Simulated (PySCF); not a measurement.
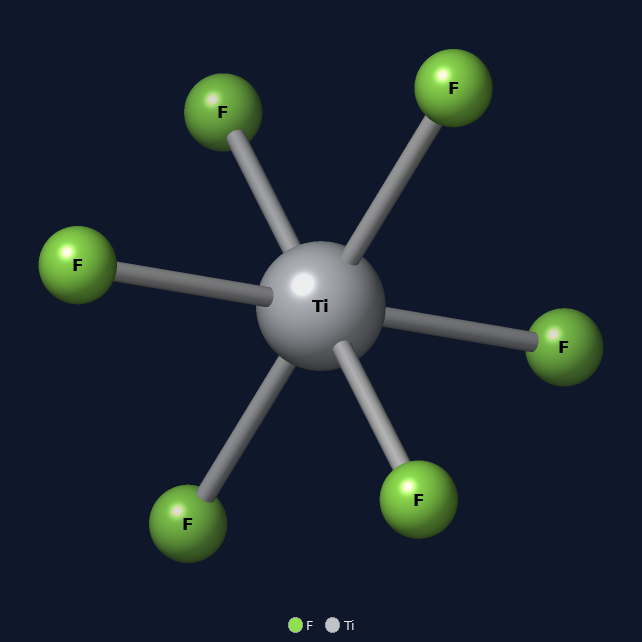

The species has charge −2 and is a spin singlet. The geometry was computed by an optimisation with PBE0-D3(BJ)/def2-TZVP. No frequency run is at hand to confirm it as a minimum. Properties computed with WP04/pcSseg-2 in chloroform (IEF-PCM) (PySCF 2.14.0).

What does the calculation give?

The species is TiF₆²⁻ (`[F][Ti-2]([F])([F])([F])([F])[F]`).
- HOMO energy (Kohn–Sham orbital): −8.35 eV
- LUMO energy (Kohn–Sham orbital): −2.14 eV
- HOMO–LUMO gap: 6.20 eV

Time and hardware: the WP04/pcSseg-2 NMR shielding run behind this (7 atoms in its input) needed 42 s of wall time on one thread of Arm Neoverse V1, with a peak memory of 1.3 GiB. The host was shared with other jobs, which can slow a run.
